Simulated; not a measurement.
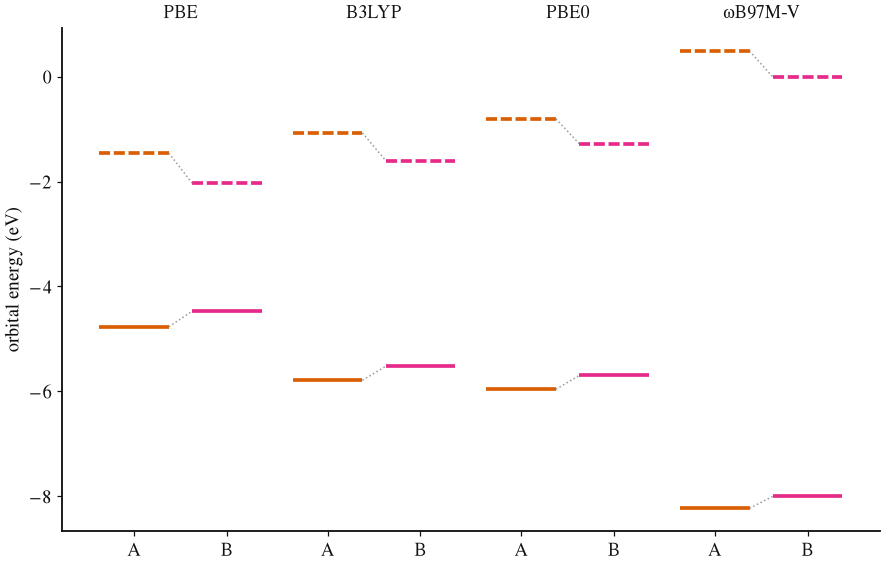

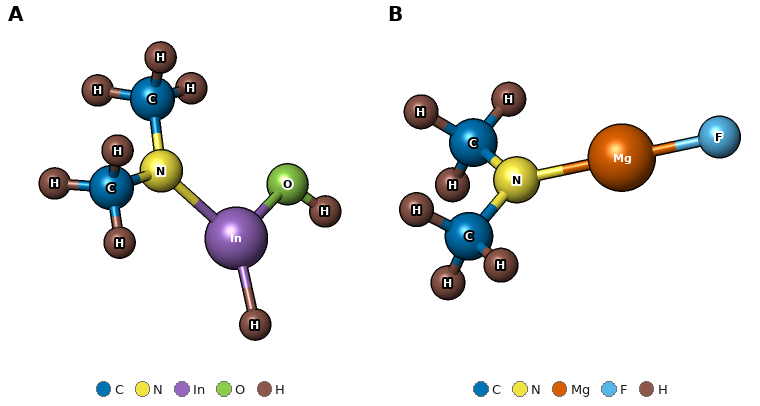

One change: A, C₂H₈InNO (SMILES C[N](C)[InH][OH]), becomes B, C₂H₆FMgN (SMILES C[N](C)[Mg][F]). InH₂O (bound through In) on N is replaced by MgF (bound through Mg). HOMO (solid) and LUMO (dashed) computed in def2-TZVPP at PBE0-D4/def2-TZVP geometries, both minima by their frequencies, gas phase. Empty levels above zero depend strongly on the basis.

Question: What does the change do to HOMO and LUMO?

Answer: PBE: the HOMO rises by 0.30 eV, the LUMO falls by 0.57 eV, and the separation goes from 3.31 to 2.44 eV. B3LYP: the HOMO rises by 0.26 eV, the LUMO falls by 0.53 eV, and the separation goes from 4.71 to 3.92 eV. PBE0: the HOMO rises by 0.26 eV, the LUMO falls by 0.47 eV, and the separation goes from 5.15 to 4.42 eV. ωB97M-V: the HOMO rises by 0.23 eV, the LUMO falls by 0.50 eV, and the separation goes from 8.72 to 7.99 eV.

Question: Do the functionals agree on the effect?

Answer: They agree on the direction for both levels; the HOMO shift lies between 0.23 and 0.30 eV and the LUMO shift between −0.57 and −0.47 eV, while the separations themselves differ by up to 5.5 eV between functionals.

Known limits of this run: core potentials past krypton; spin-orbit coupling is left out, and with In it can shift these values; one conformer of each flexible molecule.
